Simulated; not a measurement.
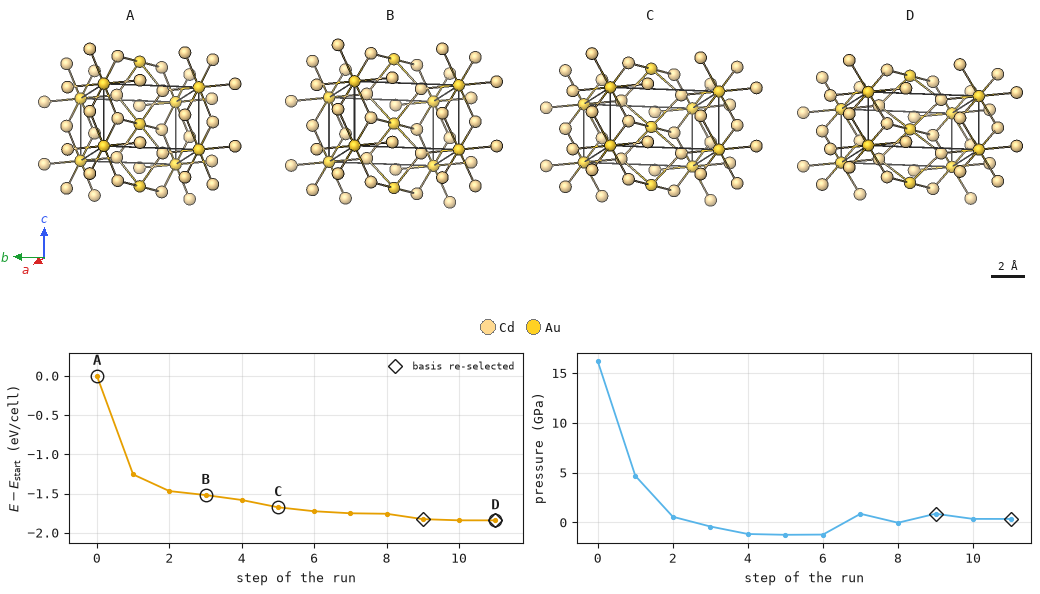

Frames of a relaxation of solid Cd2Au (built on the rutile_136 type) (coarse preliminary run), marked on the history of the run. The picture is a ball-and-stick view of the cell of the calculation, seen from a free direction.

Case: rutile type (P4_2/mnm, No. 136).

Computed with DFT PBE, scalar-relativistic, plane waves, PAW.

Input
```yaml
crystal:
  lattice:
    - [6.0211384273, 0.0, 0.0]
    - [0.0, 6.0211384273, 0.0]
    - [0.0, 0.0, 3.87822129]
  atoms:
    - { symbol: Cd, position: [0.306, 0.306, 0.0] }
    - { symbol: Cd, position: [0.194, 0.806, 0.5] }
    - { symbol: Cd, position: [0.694, 0.694, 0.0] }
    - { symbol: Cd, position: [0.806, 0.194, 0.5] }
    - { symbol: Au, position: [0.0, 0.0, 0.0] }
    - { symbol: Au, position: [0.5, 0.5, 0.5] }
basis:
  ecutwfc: 420
kpoints:
  mp_grid: { grid: [4, 4, 4] }
hamiltonian:
  xc: pbe
scf:
  occupations: { method: gaussian, width: 0.1 }
  lower_state_search: "off"
output:
  forces: true
  stress: true
  eigenvalues: true
relax:
  adjacent_minimum: "off"
  f_tol: 0.04
  max_steps: 70
  cell: { stress_tol: 0.4 }
```

Command:
```bash
dft run input.yaml --threads 1 --pin off --max-ram 2560MiB --backend cpu --events-out ev --progress --plain --runs-dir out
```

What happens along the run?

The largest moves relative to the cell, 0.32 Å, are those of Cd1, Cd2, Cd3 and Cd4. Cd2 goes along [1 −1 0]. Au stays in place. The volume changes by +16.5 %, with a = b 6.021 → 7.011 Å (+16.4 %), c 3.878 → 3.332 Å (−14.1 %). Near-neighbour distances that change, for instance: Cd1–Au6 2.547 → 2.791 Å, Cd1–Au5 2.606 → 2.718 Å. Among the angles between lasting bonds that change: Au5–Cd2–Au5 99.1° → 73.3°, Cd1–Au6–Cd3 80.9° → 106.7°, Cd1–Au6–Cd1 99.1° → 73.3°. The space group stays P4_2/mnm (No. 136). Over 9 accepted moves (11 points after the start) the energy falls by 1.842 eV per cell of the calculation. Largest force component: 0.9 eV/Å at the start, 0.013 eV/Å at the end. Pressure: 16.18 GPa at the start and 0.36 GPa at the end. At 2 points the geometry stayed and the basis and grid were re-selected for the new cell (energy shift of 68.6 meV per cell of the calculation at most each time). The run took 2.8 min on 1 thread of Intel(R) Xeon(R) Platinum 8488C (Sapphire Rapids), on a shared host, peak memory 0.53 GiB. Energy changes below include the shifts from bases selected anew. From step 0 to 3: Cd atoms move most (0.14 Å), volume +24.4 %, energy −1.519 eV per cell of the calculation. From step 3 to 5: Cd atoms move most (0.13 Å), volume −2.1 %, energy −0.156 eV per cell of the calculation. From step 5 to 11: Cd atoms move most (0.03 Å), volume −4.4 %, energy −0.167 eV per cell of the calculation.

| step | E − E(0), meV/atom | largest force component, eV/Å | pressure, GPa | volume, Å³/atom | note |
| --- | --- | --- | --- | --- | --- |
| 0 | 0.00 | 0.8996 | 16.18 | 23.434 |  |
| 1 | -209.41 | 0.0751 | 4.69 | 26.444 |  |
| 2 | -244.73 | 0.0814 | 0.58 | 28.585 |  |
| 3 | -253.19 | 0.0090 | -0.40 | 29.147 |  |
| 4 | -263.68 | 0.0731 | -1.16 | 29.189 |  |
| 5 | -279.15 | 0.1289 | -1.24 | 28.541 |  |
| 6 | -287.59 | 0.1802 | -1.21 | 27.802 |  |
| 7 | -291.91 | 0.0457 | 0.87 | 26.765 |  |
| 8 | -292.92 | 0.0089 | -0.02 | 27.180 |  |
| 9 | -304.36 | 0.0079 | 0.88 | 27.180 | same geometry, new basis |
| 10 | -306.90 | 0.0132 | 0.36 | 27.292 |  |
| 11 | -306.93 | 0.0131 | 0.36 | 27.292 | same geometry, new basis |

Limits of the set-up: the k-point mesh may be coarse for a cell with partly filled bands.
